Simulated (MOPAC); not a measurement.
**Frequency calculation, with input and output: GeO**

- system: GeO
- method: PM3, closed shell (MOPAC 23.2.5)

The geometry was optimised with PM3.

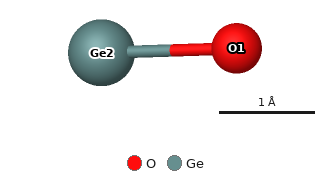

Fig. 1: The input geometry (ball-and-stick view, seen at a tilt; atoms are numbered from 1 in the order of the input). Sticks mark near contacts.

Summary

| quantity | value |
| --- | --- |
| outcome | converged |
| heat of formation | −5.92 kcal/mol |
| basis functions | 8 |
| zero-point energy | 0.002167 hartree |
| wavenumbers, lowest and highest | 951 cm⁻¹ |
| hardware | 1 thread of Arm Neoverse N1, 98 GiB of memory available, shared host |
| peak memory | 0.071 GiB |

Notes

MOPAC's energies along a path are heats of formation.

Input file (job.mop)
```
PM3 FORCE THERMO(200,600,200) AUX(PRECISION=6) THREADS=1
GeO

O -0.002535 1 0.012671 1 -0.031761 1
Ge 0.014439 1 -0.006244 1 1.604953 1
```

Launch command:
```bash
mopac job.mop
```

What the program printed
```
MOPAC v23.2.5
PM3 CALCULATION RESULTS

 *  PM3        - The PM3 Hamiltonian to be used
 *  FORCE      - FORCE CALCULATION SPECIFIED
 *  THREADS=1  - MULTI-THREADING NOT USED
 *  AUX        - OUTPUT AUXILIARY INFORMATION
 *  THERMO     - THERMODYNAMIC QUANTITIES TO BE CALCULATED
PM3 FORCE THERMO(200,600,200) AUX(PRECISION=6) THREADS=1
 GeO

   ATOM   CHEMICAL          X               Y               Z
  NUMBER   SYMBOL      (ANGSTROMS)     (ANGSTROMS)     (ANGSTROMS)

     1       O         -0.00253500  *   0.01267100  *  -0.03176100  *
     2      Ge          0.01443900  *  -0.00624400  *   1.60495300  *

          CARTESIAN COORDINATES

    NO.       ATOM           X           Y           Z

     1         O         -0.0025      0.0127     -0.0318
     2        Ge          0.0144     -0.0062      1.6050

           Empirical Formula: O Ge  =     2 atoms

      MOLECULAR POINT GROUP   :   C*v

      RHF CALCULATION, NO. OF DOUBLY OCCUPIED LEVELS = 5

          HEAT OF FORMATION =      -5.918011 KCALS/MOLE

          CARTESIAN COORDINATE DERIVATIVES

   NUMBER  ATOM         X            Y            Z

     1       O     -0.002517     0.000000     0.000000
     2      Ge      0.002517     0.000000     0.000000

 DIPOLE           X         Y         Z       TOTAL
 POINT-CHG.     5.620     0.000     0.000     5.620
 HYBRID        -2.551     0.000     0.000     2.551
 SUM            3.069     0.000     0.000     3.069

          GRADIENT NORM =   0.00356

          MOLECULAR WEIGHT =   88.59

          ROTATIONAL CONSTANTS IN CM(-1)

          A =    0.00000000   B =    0.47989637   C =    0.47989637

           PRINCIPAL MOMENTS OF INERTIA IN UNITS OF 10**(-40)*GRAM-CM**2

          A =        0.0000   B =       58.3308   C =       58.3308

          ORIENTATION OF MOLECULE IN FORCE CALCULATION

    NO.       ATOM         X         Y         Z

     1          O      -1.3413    0.0000    0.0000
     2         Ge       0.2956    0.0000    0.0000

    FIRST DERIVATIVES WILL BE USED IN THE CALCULATION OF SECOND DERIVATIVES

          ESTIMATED TIME TO COMPLETE CALCULATION =        0.00 SECONDS

    FOR POINT-GROUP C*v  THERE ARE  84 UNIQUE SYMMETRY FUNCTIONS.

 STEP:   1 TIME =     0.00 SECS, INTEGRAL =      0.00 TIME LEFT: 172800.00
 STEP:   2 TIME =     0.00 SECS, INTEGRAL =      0.00 TIME LEFT: 172800.00
 STEP:   3 TIME =     0.00 SECS, INTEGRAL =      0.00 TIME LEFT: 172800.00
 STEP:   4 TIME =     0.01 SECS, INTEGRAL =      0.01 TIME LEFT: 172799.99
 STEP:   5 TIME =     0.00 SECS, INTEGRAL =      0.01 TIME LEFT: 172799.99
 STEP:   6 TIME =     0.00 SECS, INTEGRAL =      0.01 TIME LEFT: 172799.99

(To convert to Hartree/Bohr^2, multiply by (10^(-21) x N x a0^2)/(4.184 x 627.51) =  0.0642)

           FORCE MATRIX IN MILLIDYNES/ANGSTROM

                  O  1      Ge  2
 ------------------------------
     O    1   6.988950
    Ge    2   6.988953   6.988957

          HEAT OF FORMATION =      -5.918011 KCALS/MOLE

          ZERO POINT ENERGY       1.360 KCAL/MOL

           NORMAL COORDINATE ANALYSIS (Total motion = 1 Angstrom)

   Root No.       1

                 1 Sig

                 951.2

           1    0.8194
           2   -0.0000
           3   -0.0000
           4   -0.1806
           5    0.0000
           6    0.0000

           MASS-WEIGHTED COORDINATE ANALYSIS (NORMAL COORDINATES)

   Root No.       1

                 1 Sig

                 951.2

           1    0.9052
           2   -0.0000
           3   -0.0000
           4   -0.4250
           5    0.0000
           6    0.0000

          DESCRIPTION OF VIBRATIONS

 VIBRATION          1    1Sig        ATOM PAIR     ENERGY CONTRIBUTION    RADIAL
 FREQUENCY           951.22         O 1 -- Ge2        +100.0% (100.0%)    100.0%
 TRANSITION DIPOLE   3.6249
 TRAVEL (Ang.)       0.0735
 REDUCED MASS       13.1099
 EFFECTIVE MASS     23.1963
 FORCE CONSTANT      6.9890

      SYMMETRY NUMBER FOR POINT-GROUP C*v =  1

          SYSTEM IS A GROUND STATE

 GeO

          MOLECULE IS LINEAR

          THERE ARE  1 GENUINE VIBRATIONS IN THIS SYSTEM
          THIS THERMODYNAMICS CALCULATION IS LIMITED TO
          MOLECULES WHICH HAVE NO INTERNAL ROTATIONS

                    CALCULATED THERMODYNAMIC PROPERTIES
                                          *
   TEMP. (K)   PARTITION FUNCTION   H.O.F.    ENTHALPY  HEAT CAPACITY ENTROPY
                                   KCAL/MOL   CAL/MOLE    CAL/K/MOL  CAL/K/MOL

 298.00  VIB.     0.1010D+01                    27.8225     0.4332     0.1136
         ROT.     0.4316D+03                   592.1869     1.9872    14.0445
         INT.     0.4360D+03                   620.0094     2.4204    14.1581
         TRA.     0.8061D+27                  1480.4672     4.9680    39.3546
         TOT.                       -5.918    2100.4766     7.3884    53.5127

 200.00  VIB.     0.1001D+01                     2.9048     0.0995     0.0166
         ROT.     0.2897D+03                   397.4409     1.9872    13.2521
         INT.     0.2900D+03                   400.3456     2.0867    13.2687
         TRA.     0.4432D+27                   993.6021     4.9680    37.3735
         TOT.                       -6.625    1393.9478     7.0547    50.6422

 400.00  VIB.     0.1034D+01                    91.8347     0.8121     0.2956
         ROT.     0.5793D+03                   794.8817     1.9872    14.6295
         INT.     0.5989D+03                   886.7164     2.7993    14.9251
         TRA.     0.1254D+28                  1987.2043     4.9680    40.8171
         TOT.                       -5.145    2873.9207     7.7673    55.7422

 600.00  VIB.     0.1114D+01                   309.5333     1.3107     0.7301
         ROT.     0.8690D+03                  1192.3226     1.9872    15.4353
         INT.     0.9679D+03                  1501.8559     3.2979    16.1653
         TRA.     0.2303D+28                  2980.8064     4.9680    42.8314
         TOT.                       -3.536    4482.6622     8.2659    58.9968

   *: NOTE: HEATS OF FORMATION ARE RELATIVE TO THE
            ELEMENTS IN THEIR STANDARD STATE AT 298K
              (=  Standard Enthalpy of Formation).

            Hvib:  Zero-point energy is not included.
                   frequencies of less than zero cm-1 are not included.
            Hrot = (3/2)RT
            Htra = (3/2)RT + pV = (5/2)RT

            Heat capacity is Cp, not Cv

           FORCE CONSTANT IN CARTESIAN COORDINATES (Millidynes/A)

    ATOM   CHEMICAL       X               Y               Z
   NUMBER   SYMBOL  FORCE CONSTANT  FORCE CONSTANT  FORCE CONSTANT

      1       O        6.988952        0.002904        0.002904
      2      Ge        6.988952        0.002904        0.002904

 *                    *
 * JOB ENDED NORMALLY *
 *                    *

 TOTAL JOB TIME:             0.02 SECONDS

 == MOPAC DONE ==
```
